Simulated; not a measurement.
# Ge5Si11: single-point calculation

The run: single-point calculation of Ge5Si11 (R3m, 16 atoms in the cell). Method and program: DFT PBEsol, spin-orbit coupling, plane waves, PAW.

The structure was built on a prototype by a generator; it need not be a known phase.

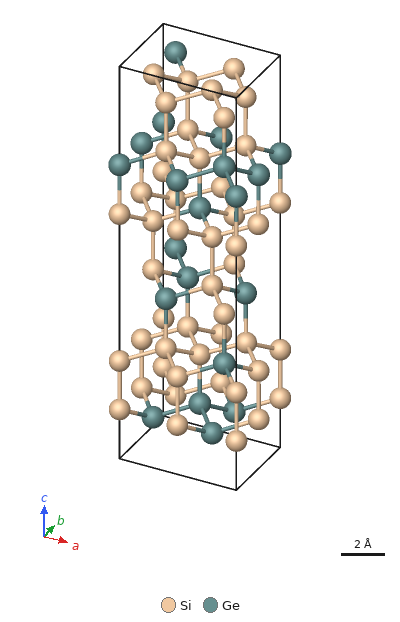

The structure (ball-and-stick view of the cell 3 times as large as that of the calculation, set on its symmetry axes, seen slightly off an axis). Near neighbours in the crystal (not all of them lie inside the picture): Si has 2 Ge at 2.39 Å and 2 Si at 2.36 Å; Ge has 3 Ge at 2.42 Å and 1 Si at 2.38 Å; Si has 1 Ge at 2.38 to 2.41 Å and 3 Si at 2.36 to 2.37 Å; Ge has 4 Si at 2.41 Å; Ge has 1 Ge at 2.42 Å and 3 Si at 2.39 to 2.40 Å.

Input
```yaml
crystal:
  lattice:
    - [0.0, 5.4997745151, 5.4997745151]
    - [5.5003658903, -0.0005913752, 5.5003658903]
    - [5.4997745151, 5.4997745151, 0.0]
  atoms:
    - { symbol: Si, position: [0.3776922782, 0.3779132913, 0.3721972152] }
    - { symbol: Ge, position: [0.3735227505, 0.3794317484, 0.8735227505] }
    - { symbol: Si, position: [0.3764815512, 0.870780774, 0.3762561237] }
    - { symbol: Si, position: [0.3764815512, 0.870780774, 0.8764815512] }
    - { symbol: Si, position: [0.8721972152, 0.3779132913, 0.3721972152] }
    - { symbol: Si, position: [0.8721972152, 0.3779132913, 0.8776922782] }
    - { symbol: Ge, position: [0.8750468174, 0.8748595479, 0.3750468174] }
    - { symbol: Si, position: [0.8762561237, 0.870780774, 0.8764815512] }
    - { symbol: Ge, position: [0.2485360346, 0.2484881985, 0.2544397323] }
    - { symbol: Ge, position: [0.2485360346, 0.2484881985, 0.7485360346] }
    - { symbol: Si, position: [0.253915912, 0.7487007309, 0.2486916785] }
    - { symbol: Si, position: [0.2486170171, 0.7541489487, 0.7486170171] }
    - { symbol: Si, position: [0.7486964097, 0.253910771, 0.2486964097] }
    - { symbol: Ge, position: [0.7544397323, 0.2484881985, 0.7485360346] }
    - { symbol: Si, position: [0.7486916785, 0.7487007309, 0.2486916785] }
    - { symbol: Si, position: [0.7486916785, 0.7487007309, 0.753915912] }
basis:
  ecutwfc: 420
kpoints:
  mp_grid: { grid: [6, 6, 6] }
  band_path: { path: [[0.0, 0.0, 0.0], [0.05, 0.0, 0.0]], npoints: 1 }
hamiltonian:
  xc: pbesol
scf:
  occupations: { method: gaussian, width: 0.02 }
  n_extra_bands: 22
output:
  eigenvalues: true
magnetization:
  noncollinear: true
  spin_orbit: true
```

Hardware: 4 threads of Intel Xeon @ 2.50GHz (Skylake/Cascade Lake), 12 GiB of memory available, shared host.

Command:
```bash
dft run input.yaml --threads 4 --pin off --max-ram 10240MiB --backend cpu --events-out ev --progress --plain --runs-dir out
```

What the program printed
```
scf.n_extra_bands = 22 over 114 filled bands (N_el = 114.0): the run solves 136 bands
Engine: dft, x86_64-unknown-linux-gnu
Pseudopotentials: kind: paw_fr
Pseudopotential: Si, paw_fr, valence charge 4, recommended cutoff 420 eV (normal), Si.paw#standard-fr
Pseudopotential: Ge, paw_fr, valence charge 14, recommended cutoff 420 eV (normal), Ge.paw#standard-fr
Functional definition: PBEsol
  exchange = pbesol_x
  correlation = pbesol_c
non-collinear run that drives no moment, with spin-orbit: no starting moment large enough to seed its density (crystal.atoms[].spin), no starting occupations that ask for one, no magnetisation constraint and no magnetic field, so the semilocal B_xc is pinned to zero
Crystal: 16 atoms, lattice volume = 332.763 Å³
Basis set: ecut = 420 eV, 6423 PW (Γ)
Bands: 136, of which v1, the nominal top of the filled ones, is band 114 counted from 1 (113 counted from 0)
Symmetry: 6 space group operations + 6 with time reversal
Magnetic group: BNS 160.66 (UNI 1296), of the structure as read, at distance tolerance 6.9e-5 Å
k-points: 32 of 216 (time reversal used)
Projection manifold: j_resolved (fully-relativistic pseudo-atomic orbitals)
Non-local potential: Si, projectors of the file, l = 0: 2, l = 1: 4, l = 2: 4
Non-local potential: Ge, projectors of the file, l = 0: 2, l = 1: 4, l = 2: 6, l = 3: 2
PAW form: soft (Blöchl's): semilocal exchange-correlation on the pseudo side does not see the compensation charge
PAW frozen core: Si, regenerated for the run's functional, and the local potential with it (the file was generated under x = pbe(κ = 0.804, μ = 0.2195149727645171), c = pbe(β = 0.06672455060314922))
PAW frozen core: Ge, regenerated for the run's functional, and the local potential with it (the file was generated under x = pbe(κ = 0.804, μ = 0.2195149727645171), c = pbe(β = 0.06672455060314922))
PAW one-centre angular grid: Si, 110 points (default); XC on 64 Gauss nodes
PAW one-centre angular grid: Ge, 590 points (default); XC on 64 Gauss nodes
Initial density: superposition of atomic densities (chi_scale 0.1, normalization cell, long waves kept (reshape's long-wave potential 0.03 eV rms))
Initial wavefunctions: pseudopotential atomic-orbital guess
Functional: x = pbesol(κ = 0.804, μ = 0.12345679012345678), c = pbesol(β = 0.046)
SCF iter   1: F=—  HF=-28105.657459 eV  |F-HF|=—  |Δ(HF+E_count)|=         —  Δρ=4.25e-2  dr2=5.52e0  dr2_m=0.00e0 (ungated)  ethr=3.10e-3  |M|=0.00e0 ∫|m|=0.00e0 μB  |m|>n=0.0e0 m-floor=0.0e0 τ_xc=0.0e0  β_m=0.30  ⟨swp⟩=6.5  Hψ=21762  notcnv=0  defer=36
preconditioner: auto → Resta (q_TF=auto, 2.282 Å⁻¹)  ε∞=5.6  [insulator: Δε(μ)=0.360 eV  Ē_g=7.622 eV  σ=0.020 eV  W_gap=1.00  n_scr=58 (ndim 8)  ℏωp=16.3 eV  f_vac=0.000  D(μ)=0.00/eV (n_scr^D=0)  ε∞_Penn≈5.6]
spin=Noncollinear: Resta preconditioning applied to the charge; magnetization (m_x, m_y, m_z) channels mix plain (no charge-response kernel on spin).
SCF iter   2: F=—  HF=-28105.027038 eV  |F-HF|=—  |Δ(HF+E_count)|=   6.30e-1  Δρ=3.20e-2  dr2=3.15e0  dr2_m=0.00e0 (ungated)  ethr=3.10e-3  |M|=0.00e0 ∫|m|=0.00e0 μB  |m|>n=0.0e0 m-floor=0.0e0 τ_xc=0.0e0  β_m=0.65  ⟨swp⟩=1.0  Hψ=5024  notcnv=0  defer=45
SCF iter   3: F=—  HF=-28104.236628 eV  |F-HF|=—  |Δ(HF+E_count)|=   7.90e-1  Δρ=3.15e-3  dr2=3.72e-2  dr2_m=0.00e0 (ungated)  ethr=2.76e-3  |M|=0.00e0 ∫|m|=0.00e0 μB  |m|>n=0.0e0 m-floor=0.0e0 τ_xc=0.0e0  β_m=0.62  ⟨swp⟩=2.1  Hψ=5222  notcnv=0  defer=59
SCF iter   4: F=—  HF=-28104.228772 eV  |F-HF|=—  |Δ(HF+E_count)|=   7.86e-3  Δρ=1.87e-3  dr2=1.38e-2  dr2_m=0.00e0 (ungated)  ethr=3.26e-5  |M|=0.00e0 ∫|m|=0.00e0 μB  |m|>n=0.0e0 m-floor=0.0e0 τ_xc=0.0e0  β_m=0.74  ⟨swp⟩=2.5  Hψ=7849  notcnv=0  defer=508
SCF iter   5: F=—  HF=-28104.234101 eV  |F-HF|=—  |Δ(HF+E_count)|=   5.33e-3  Δρ=5.70e-4  dr2=1.48e-3  dr2_m=0.00e0 (ungated)  ethr=1.21e-5  |M|=0.00e0 ∫|m|=0.00e0 μB  |m|>n=0.0e0 m-floor=0.0e0 τ_xc=0.0e0  β_m=0.87  ⟨swp⟩=2.9  Hψ=7526  notcnv=0  defer=508
SCF iter   6: F=—  HF=-28104.235353 eV  |F-HF|=—  |Δ(HF+E_count)|=   1.25e-3  Δρ=1.14e-4  dr2=4.37e-5  dr2_m=0.00e0 (ungated)  ethr=1.30e-6  |M|=0.00e0 ∫|m|=0.00e0 μB  |m|>n=0.0e0 m-floor=0.0e0 τ_xc=0.0e0  β_m=0.84  ⟨swp⟩=2.0  Hψ=7521  notcnv=0  defer=508
SCF iter   7: F=—  HF=-28104.235360 eV  |F-HF|=—  |Δ(HF+E_count)|=   6.39e-6  Δρ=4.42e-5  dr2=4.46e-6  dr2_m=0.00e0 (ungated)  ethr=3.84e-8  |M|=0.00e0 ∫|m|=0.00e0 μB  |m|>n=0.0e0 m-floor=0.0e0 τ_xc=0.0e0  β_m=0.70  ⟨swp⟩=2.0  Hψ=7952  notcnv=0  defer=508
SCF iter   8: F=—  HF=-28104.235357 eV  |F-HF|=—  |Δ(HF+E_count)|=   2.83e-6  Δρ=9.35e-6  dr2=1.66e-7  dr2_m=0.00e0 (ungated)  ethr=3.91e-9  |M|=0.00e0 ∫|m|=0.00e0 μB  |m|>n=0.0e0 m-floor=0.0e0 τ_xc=0.0e0  β_m=0.85  ⟨swp⟩=2.0  Hψ=7490  notcnv=0  defer=508
SCF iter   9: F=-28104.235357 eV  HF=-28104.235357 eV  |F-HF|=9.17e-9  |Δ(HF+E_count)|=   4.91e-7  Δρ=1.59e-6  dr2=7.51e-9  dr2_m=0.00e0 (ungated)  ethr=8.77e-11  |M|=0.00e0 ∫|m|=0.00e0 μB  |m|>n=0.0e0 m-floor=0.0e0 τ_xc=0.0e0  ⟨swp⟩=11.9  Hψ=15181  notcnv=0
SCF 1 converged in 9 iterations: F = -28104.235357 eV  dr2 = 7.51e-9
  greatest PAW one-centre occupation: 0.998 electrons in one spin orbital (limit 2), on the Ge atom at site 1 (counted from 0), in its partial waves of l = 2
NSCF: frozen V_eff on 2 k-points
SCF converged after 9 iterations
Magnetization: |M| = 0.0000 μB,  M = (+0.0000, +0.0000, +0.0000) μB
Absolute magnetization: 0.0000 μB (∫|m|)
  site 0: m = (+0.0000, +0.0000, +0.0000) μB, |m| = 0.0000 μB  (R = 0.97 Å)
  site 1: m = (+0.0000, +0.0000, +0.0000) μB, |m| = 0.0000 μB  (R = 0.98 Å)
  site 2: m = (+0.0000, +0.0000, +0.0000) μB, |m| = 0.0000 μB  (R = 0.98 Å)
  site 3: m = (+0.0000, +0.0000, +0.0000) μB, |m| = 0.0000 μB  (R = 0.98 Å)
  site 4: m = (+0.0000, +0.0000, +0.0000) μB, |m| = 0.0000 μB  (R = 0.97 Å)
  site 5: m = (+0.0000, +0.0000, +0.0000) μB, |m| = 0.0000 μB  (R = 0.97 Å)
  site 6: m = (+0.0000, +0.0000, +0.0000) μB, |m| = 0.0000 μB  (R = 0.99 Å)
  site 7: m = (+0.0000, +0.0000, +0.0000) μB, |m| = 0.0000 μB  (R = 0.98 Å)
  site 8: m = (+0.0000, +0.0000, +0.0000) μB, |m| = 0.0000 μB  (R = 0.99 Å)
  site 9: m = (+0.0000, +0.0000, +0.0000) μB, |m| = 0.0000 μB  (R = 0.99 Å)
  site 10: m = (+0.0000, +0.0000, +0.0000) μB, |m| = 0.0000 μB  (R = 0.97 Å)
  site 11: m = (+0.0000, +0.0000, +0.0000) μB, |m| = 0.0000 μB  (R = 0.98 Å)
  site 12: m = (+0.0000, +0.0000, +0.0000) μB, |m| = 0.0000 μB  (R = 0.97 Å)
  site 13: m = (+0.0000, +0.0000, +0.0000) μB, |m| = 0.0000 μB  (R = 0.99 Å)
  site 14: m = (+0.0000, +0.0000, +0.0000) μB, |m| = 0.0000 μB  (R = 0.97 Å)
  site 15: m = (+0.0000, +0.0000, +0.0000) μB, |m| = 0.0000 μB  (R = 0.97 Å)
Free energy (F): -28104.235357 eV
Harris-Foulkes:  -28104.235357 eV  (|F-HF|=9.17e-9)
Internal energy: -28104.235357 eV  (E = F + TS)
E sigma→0 (E₀):  -28104.235357 eV
Fermi energy:    7.133408 eV
--- Per-component energies (eV) ---
  E_band       = -756.298620
  E_kinetic    = 1000.934908
  E_local      = -15141.400471  (includes V_loc(G=0)·N_el)
  E_nonlocal   = 2390.066480
  E_hartree    = 6715.982121
  E_xc         = -976.397145
  E_vxc        = -839.022689  (∫ρ·V_xc dr)
  E_paw        = -15387.504977  (= ΣΔE_a)
  E_vpaw       = -1598.843758  (= ΣTr[D̂ρ^β])
  E_aug_tail   = 0.001623  (compensation charges beyond the density's cutoff)
  E_ewald      = -6710.871196
  E_core_change = 4.953299  (= ΣΔE_core)
  E_smearing   = -0.000000  (= −TS)
  E_closure    = -0.000000  (closes the sum)
  Σ components = -28104.235357   (vs F -28104.235357, Δ=0.00e0)
--- Band table (eV; the first three rows and the last of 32) ---
  k-point 0: bands = ["-17.6891", "-17.6891", "-17.6859", "-17.6859", "-17.6858", "-17.6858", "-17.6726", "-17.6726", "-17.6479", "-17.6479", "-17.6321", "-17.6321", "-17.6316", "-17.6316", "-17.6300", "-17.6300", "-17.6203", "-17.6203", "-17.6184", "-17.6184", "-17.1244", "-17.1244", "-17.1127", "-17.1127", "-17.1037", "-17.1037", "-17.0977", "-17.0977", "-17.0976", "-17.0976", "-17.0968", "-17.0968", "-17.0545", "-17.0545", "-17.0492", "-17.0492", "-17.0451", "-17.0451", "-17.0421", "-17.0421", "-17.0386", "-17.0386", "-17.0364", "-17.0364", "-16.9893", "-16.9893", "-16.9691", "-16.9691", "-16.9658", "-16.9658", "-5.3229", "-5.3229", "-3.3395", "-3.3395", "-3.0264", "-3.0264", "-3.0253", "-3.0253", "-2.8083", "-2.8083", "-1.5202", "-1.5202", "-1.3476", "-1.3476", "-1.3421", "-1.3421", "-1.0897", "-1.0897", "-0.9710", "-0.9710", "-0.9678", "-0.9678", "-0.4612", "-0.4612", "-0.1513", "-0.1513", "-0.1462", "-0.1462", "-0.0575", "-0.0575", "3.9653", "3.9653", "3.9730", "3.9730", "3.9939", "3.9939", "4.0164", "4.0164", "4.0527", "4.0527", "4.0551", "4.0551", "5.5390", "5.5390", "5.5438", "5.5438", "5.6254", "5.6254", "5.6560", "5.6560", "5.6959", "5.6959", "5.7114", "5.7114", "5.8367", "5.8367", "5.8836", "5.8836", "6.8680", "6.8680", "7.0018", "7.0018", "7.0260", "7.0260", "7.2408", "7.2408", "7.4489", "7.4489", "7.4527", "7.4527", "7.6044", "7.6044", "7.7488", "7.7488", "7.7510", "7.7510", "7.8005", "7.8005", "8.1364", "8.1364", "8.1373", "8.1373", "8.2711", "8.2711", "9.2455", "9.2455"]
  k-point 1: bands = ["-17.6890", "-17.6890", "-17.6859", "-17.6859", "-17.6858", "-17.6858", "-17.6727", "-17.6725", "-17.6482", "-17.6480", "-17.6323", "-17.6322", "-17.6315", "-17.6313", "-17.6300", "-17.6296", "-17.6203", "-17.6203", "-17.6189", "-17.6182", "-17.1243", "-17.1241", "-17.1127", "-17.1127", "-17.1038", "-17.1034", "-17.0977", "-17.0977", "-17.0976", "-17.0976", "-17.0970", "-17.0970", "-17.0554", "-17.0542", "-17.0490", "-17.0489", "-17.0452", "-17.0446", "-17.0424", "-17.0423", "-17.0390", "-17.0386", "-17.0364", "-17.0364", "-16.9890", "-16.9890", "-16.9693", "-16.9693", "-16.9658", "-16.9657", "-5.2344", "-5.2344", "-3.4596", "-3.4596", "-3.1596", "-3.1593", "-2.9930", "-2.9928", "-2.7916", "-2.7915", "-2.0119", "-2.0111", "-1.7598", "-1.7596", "-1.6292", "-1.6291", "-0.7751", "-0.7744", "-0.4989", "-0.4951", "-0.4231", "-0.4231", "-0.2869", "-0.2863", "-0.0401", "-0.0376", "0.0230", "0.0232", "0.3171", "0.3172", "3.6758", "3.6772", "3.6858", "3.6952", "3.7120", "3.7150", "4.0503", "4.0511", "4.0920", "4.0920", "4.1229", "4.1237", "4.9815", "4.9869", "5.0228", "5.0343", "5.1028", "5.1095", "5.4371", "5.4379", "5.5131", "5.5186", "5.5348", "5.5407", "5.7226", "5.7239", "5.8256", "5.8256", "5.9751", "5.9771", "6.7706", "6.7735", "6.8648", "6.8649", "7.4262", "7.4269", "7.6407", "7.6439", "7.7493", "7.7523", "7.9080", "7.9087", "8.1678", "8.1702", "8.2646", "8.2701", "8.3535", "8.3595", "8.4742", "8.4751", "8.6880", "8.6909", "8.7973", "8.7978", "9.2426", "9.2434"]
  k-point 2: bands = ["-17.6890", "-17.6890", "-17.6859", "-17.6859", "-17.6858", "-17.6858", "-17.6728", "-17.6726", "-17.6485", "-17.6484", "-17.6325", "-17.6324", "-17.6313", "-17.6310", "-17.6297", "-17.6292", "-17.6203", "-17.6203", "-17.6191", "-17.6183", "-17.1238", "-17.1236", "-17.1127", "-17.1127", "-17.1036", "-17.1033", "-17.0977", "-17.0976", "-17.0976", "-17.0976", "-17.0973", "-17.0973", "-17.0558", "-17.0547", "-17.0485", "-17.0483", "-17.0448", "-17.0442", "-17.0429", "-17.0429", "-17.0393", "-17.0390", "-17.0365", "-17.0364", "-16.9885", "-16.9885", "-16.9697", "-16.9697", "-16.9657", "-16.9657", "-4.9729", "-4.9728", "-3.9911", "-3.9911", "-3.0935", "-3.0932", "-2.8956", "-2.8953", "-2.6865", "-2.6863", "-2.4685", "-2.4679", "-2.1922", "-2.1920", "-2.0947", "-2.0944", "-0.2509", "-0.2501", "-0.0881", "-0.0878", "-0.0053", "-0.0009", "0.2073", "0.2109", "0.2652", "0.2676", "0.2900", "0.2931", "1.4058", "1.4061", "3.2331", "3.2355", "3.2365", "3.2490", "3.2505", "3.2575", "4.0162", "4.0216", "4.0321", "4.0421", "4.0593", "4.0644", "4.2708", "4.2711", "4.3186", "4.3192", "4.3519", "4.3545", "4.3949", "4.3964", "5.0515", "5.0518", "5.1174", "5.1194", "5.1480", "5.1510", "5.8639", "5.8645", "5.9513", "5.9516", "6.4510", "6.4516", "6.5434", "6.5437", "7.7237", "7.7238", "7.9520", "7.9540", "8.0495", "8.0505", "8.2220", "8.2230", "8.6536", "8.6541", "8.8441", "8.8444", "8.8804", "8.8811", "8.9783", "8.9791", "9.5357", "9.5367", "9.5985", "9.6049", "9.6789", "9.6870"]
  k-point 31: bands = ["-17.6892", "-17.6887", "-17.6859", "-17.6859", "-17.6858", "-17.6858", "-17.6731", "-17.6724", "-17.6490", "-17.6485", "-17.6327", "-17.6321", "-17.6317", "-17.6301", "-17.6299", "-17.6288", "-17.6206", "-17.6197", "-17.6192", "-17.6187", "-17.1235", "-17.1233", "-17.1127", "-17.1127", "-17.1041", "-17.1024", "-17.0984", "-17.0976", "-17.0976", "-17.0976", "-17.0976", "-17.0969", "-17.0563", "-17.0549", "-17.0488", "-17.0472", "-17.0447", "-17.0443", "-17.0432", "-17.0429", "-17.0398", "-17.0386", "-17.0372", "-17.0360", "-16.9886", "-16.9877", "-16.9701", "-16.9698", "-16.9660", "-16.9654", "-4.3772", "-4.3768", "-4.2679", "-4.2676", "-3.7456", "-3.7452", "-3.4793", "-3.4787", "-2.5332", "-2.5320", "-2.4251", "-2.4246", "-2.1479", "-2.1470", "-1.9353", "-1.9317", "-0.3716", "-0.3696", "-0.0507", "-0.0461", "0.1743", "0.1781", "0.2756", "0.2777", "1.5725", "1.5792", "1.7743", "1.7823", "2.5749", "2.5807", "2.6069", "2.6182", "2.7379", "2.7479", "2.8021", "2.8061", "2.9499", "2.9594", "2.9639", "2.9678", "3.9714", "3.9800", "4.0030", "4.0096", "4.2277", "4.2319", "4.2352", "4.2402", "4.4262", "4.4388", "4.4747", "4.4946", "4.6826", "4.6866", "4.7379", "4.7565", "4.9275", "4.9442", "5.0421", "5.0595", "5.8895", "5.8917", "5.9447", "5.9535", "8.7827", "8.7829", "8.9015", "8.9133", "9.0517", "9.0543", "9.0897", "9.0972", "9.4004", "9.4009", "9.4230", "9.4304", "10.0053", "10.0068", "10.0655", "10.0711", "10.1573", "10.1689", "10.2098", "10.2131", "10.4834", "10.4916"]
```

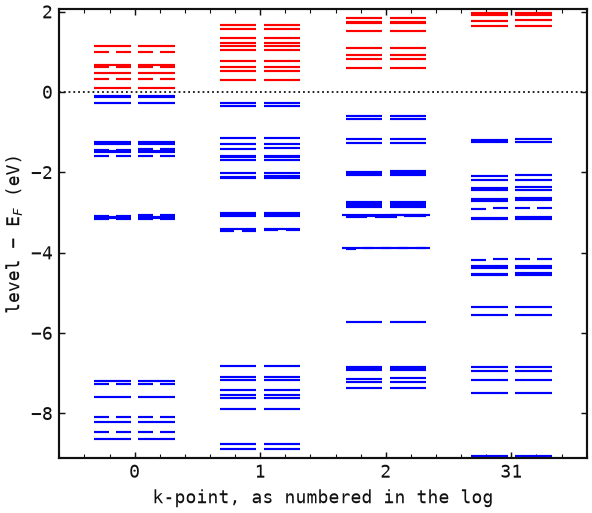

Kohn–Sham levels near the Fermi level (dotted) at the few k-points that the log prints; levels within 0.02 eV of each other stand side by side. Among these points the highest filled and lowest empty levels are 0.21 eV apart, which is the gap on the mesh.

Key numbers

| quantity | value |
| --- | --- |
| outcome | converged |
| space group (tolerance 0.01 Å) | R3m (160) |
| electrons treated | 114 |
| free energy | −28104.2354 eV |
| Fermi energy | 7.133 eV |
| gap on the k-point mesh | 0.21 eV |
| gap on the band path | 0.21 eV |
| net moment of the cell | 0.00 μB |
| integrated absolute moment | 0.00 μB |
| wall time | 2.8 min (CPU time 11 min) |
| peak memory | 4.9 GiB |
